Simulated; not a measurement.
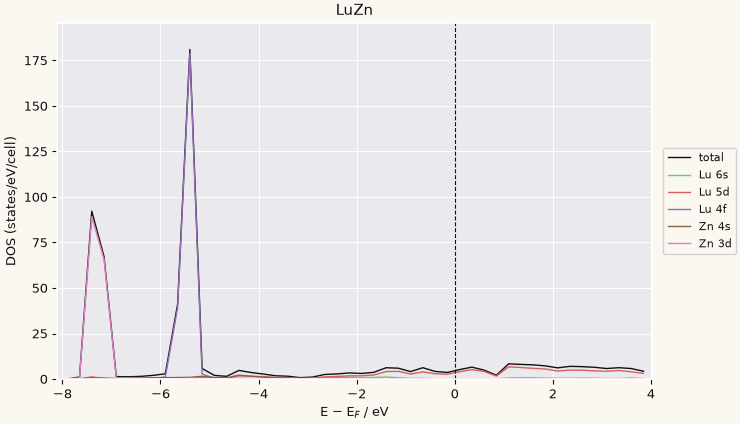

Density of states. Energies are counted from the Fermi level. The partial curves are projected on Löwdin-orthogonalised atomic shells.

System: LuZn, space group P1 (No. 1), 8 atoms in the cell.

```cif
data_structure
_symmetry_space_group_name_H-M 'P 1'
_symmetry_Int_Tables_number 1
_cell_length_a 5.0375
_cell_length_b 7.2690
_cell_length_c 5.1210
_cell_angle_alpha 89.924
_cell_angle_beta 89.202
_cell_angle_gamma 89.335
_cell_volume 187.49
loop_
_atom_site_label
_atom_site_type_symbol
_atom_site_fract_x
_atom_site_fract_y
_atom_site_fract_z
_atom_site_occupancy
Lu1 Lu 0.08253 0.02473 0.92875 1
Lu2 Lu 0.99280 0.50781 0.01729 1
Lu3 Lu 0.44784 0.98138 0.50519 1
Lu4 Lu 0.54255 0.49630 0.48761 1
Zn1 Zn 0.05704 0.24278 0.42564 1
Zn2 Zn 0.95211 0.74535 0.50689 1
Zn3 Zn 0.62754 0.25755 0.99725 1
Zn4 Zn 0.52595 0.71879 0.03091 1
```

DFT with r2SCAN, PAW plane waves, no spin polarisation, 4×3×4 k mesh, 500 eV cutoff.

Metal or insulator, and how many states lie at the Fermi level?

Answer. It is a metal. The density of states at the Fermi level is about 4.4 per eV and cell (mean within 0.25 eV), or 0.55 per atom.

Where is the centre of the Lu 4f band?

Answer. Over the range shown, the centre of the Lu 4f weight lies 5.4 eV below the Fermi level, and the shell is essentially full.

The structure was built from a prototype or by substitution, so it need not be a known phase. The atoms aren't at rest in this cell (largest force 2.6 eV/Å), so the relaxed material can differ. Spin-orbit coupling is left out, which matters for Lu.

Timing: the run behind this (8 atoms in its input) took 94 s of wall time on one thread (processor not recorded). The program was a development build.
